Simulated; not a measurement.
A series of calculations on C$_{2}$H$_{5}$O

## 1. Relaxation

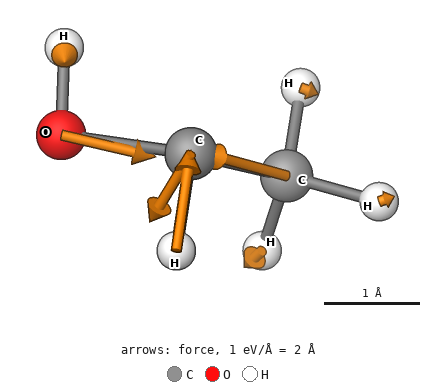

Starting geometry of C2H5O (charge −1) with the computed forces as orange arrows. Style: ball-and-stick. Shown from a free direction.

The run was meant to prepare an end point of a later path (torsion) calculation, from a guessed geometry; whether the relaxed structure still is that end point isn't judged here.

All numbers below come from an electronic-structure code, RKS PBE0-D4/def2-mTZVP. Settings: no spin polarisation; force threshold 0.015 eV/Å; at most 40 steps.

### Is this structure relaxed? If not, where do the atoms go?

It isn't relaxed: the largest force vector, on a C atom, is 0.65 eV/Å. The final displacements follow the starting forces only in part (cosine between the two patterns 0.31). An H atom moves most after the best rigid fit: 0.46 Å. By element the largest moves are H 0.46 Å, O 0.23 Å, C 0.14 Å. Near-neighbour distances that change, for instance: C–O 1.537 → 1.505 Å, C–C 1.544 → 1.515 Å, C–H 1.133 → 1.116 Å, C–H 1.114 → 1.123 Å. Among the angles between lasting bonds that change: O–C–H 100.0° → 103.3°, C–C–H 110.3° → 112.4°. Among other motions, groups turn about C–O by about 50°. The energy falls by 2.41 kcal/mol in 8 accepted moves (9 points after the start). The largest force component goes from 0.63 to 0.0024 eV/Å. The line search rejected the trial step at point 4 of the run, counted from 0. Cost: 23 s on 1 thread of Arm Neoverse V1 (shared host), peak memory 0.13 GiB.

Limits of the set-up: the basis has no diffuse functions, which an anion needs.

## 2. Relaxation

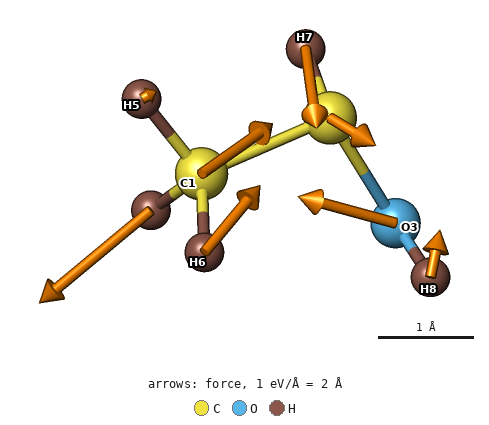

Starting geometry of C2H5O (charge −1) with the computed forces as orange arrows. Style: ball-and-stick. Shown at a tilt.

The run was meant to prepare an end point of a later path (torsion) calculation, from a guessed geometry; whether the relaxed structure still is that end point isn't judged here.

Theory: RKS PBE0-D4/def2-mTZVP. Set-up: no spin polarisation; force threshold 0.015 eV/Å; at most 40 steps.

Is this structure relaxed? If not, where do the atoms go?

Answer. It isn't relaxed: the largest force vector, on an H atom, is 0.79 eV/Å. The final displacements follow the starting forces only in part (cosine between the two patterns 0.40). The largest move after the best rigid fit is that of an H atom, 0.44 Å. By element the largest moves are H 0.44 Å, O 0.22 Å, C 0.14 Å. Among the contacts that change: C–O 1.537 → 1.505 Å, C–C 1.544 → 1.515 Å, C–H 1.099 → 1.123 Å, C–H 1.133 → 1.116 Å. Bond angles that change, for instance: C–C–H 108.9° → 115.8°, C–C–H 117.0° → 112.4°, O–C–H 100.0° → 103.3°. Among other motions, groups turn about C–O by about 50°. Over 8 accepted moves (11 points after the start) the energy falls by 0.169 eV. Largest force component: 0.6 eV/Å at the start, 0.0036 eV/Å at the end. The line search rejected the trial steps at points 4, 6, 10 of the run, counted from 0.

Limits of the set-up: the basis has no diffuse functions, which an anion needs.

## 3. Path

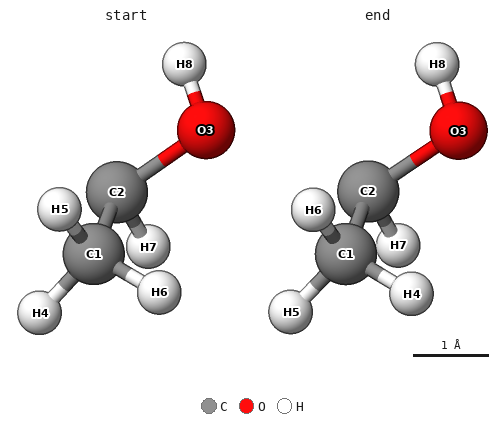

The two relaxed end points of a path for C$_{2}$H$_{5}$O (charge −1). The picture is a ball-and-stick view, seen from a free direction.

Level of theory: RKS PBE0-D4/def2-mTZVP.

The input:
```yaml
crystal:
  periodic: [false, false, false]
  atoms:
    - { symbol: C, position_ang: [-0.304356, 0.73976, -0.336386] }
    - { symbol: C, position_ang: [0.093292, -0.72131, -0.280422] }
    - { symbol: O, position_ang: [0.748782, -0.891318, 1.064141] }
    - { symbol: H, position_ang: [-0.974908, 0.905871, -1.19466] }
    - { symbol: H, position_ang: [0.561469, 1.406274, -0.481745] }
    - { symbol: H, position_ang: [-0.835533, 1.137257, 0.569293] }
    - { symbol: H, position_ang: [-0.868935, -1.275112, -0.169313] }
    - { symbol: H, position_ang: [1.5802, -1.301421, 0.829092] }
total_charge: -1
basis:
  gaussian: { orbitals: def2-mTZVP }
hamiltonian:
  xc: pbe0
  dispersion: d4
neb:
  order_check: false
  images: 7
  f_tol: 0.03
  max_iterations: 60
  initial_path: idpp
  final_atoms:
    - { symbol: C, position_ang: [-0.27796114, 0.77307431, -0.27850481] }
    - { symbol: C, position_ang: [0.51074123, -0.52067309, -0.27565027] }
    - { symbol: O, position_ang: [0.18551577, -1.16782735, 1.04400503] }
    - { symbol: H, position_ang: [-1.35665717, 0.68912677, 0.02065025] }
    - { symbol: H, position_ang: [-0.26272249, 1.21053352, -1.28956879] }
    - { symbol: H, position_ang: [0.15286579, 1.5300873, 0.39689168] }
    - { symbol: H, position_ang: [-0.00823055, -1.17334699, -1.01686058] }
    - { symbol: H, position_ang: [1.05645957, -1.34097346, 1.39903749] }
```

Command:
```bash
dft run input.yaml --threads 1 --pin off --max-ram 2048MiB --backend cpu --events-out ev --progress --plain --runs-dir out
```

What barrier does the band find between them, and by what path?

Answer. The two ends have the same energy, and the highest point, image 4, lies 0.206 eV above the start. The motion is a rotation about the C1–C2 bond by about 120°. No bond forms or breaks between the ends. Bond angles that change up to the highest image, for instance: C2–C1–H6 115.8° → 108.7°, C2–C1–H4 109.5° → 116.4°. The band converged in 6 iterations. The largest component of the band force went from 0.96 to 0.013 eV/Å. The climbing image converged on the top of the path. Its vibrational analysis gives one imaginary mode (315i cm⁻¹), as a transition state must have.

Energies of the converged images:

```
image  path (Å)  E (eV)
    0      0.00   0.000
    1      0.35   0.030
    2      0.70   0.102
    3      1.05   0.176
    4      1.39   0.206
    5      1.75   0.174
    6      2.11   0.101
    7      2.47   0.030
    8      2.83   0.000
```

The geometry at the top of the path:

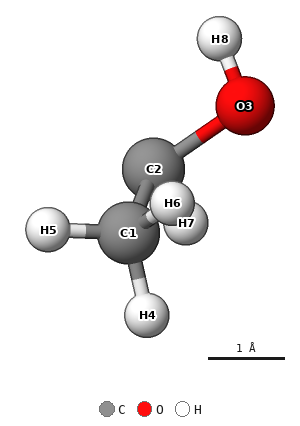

Limits of the set-up: the basis has no diffuse functions, which an anion needs.
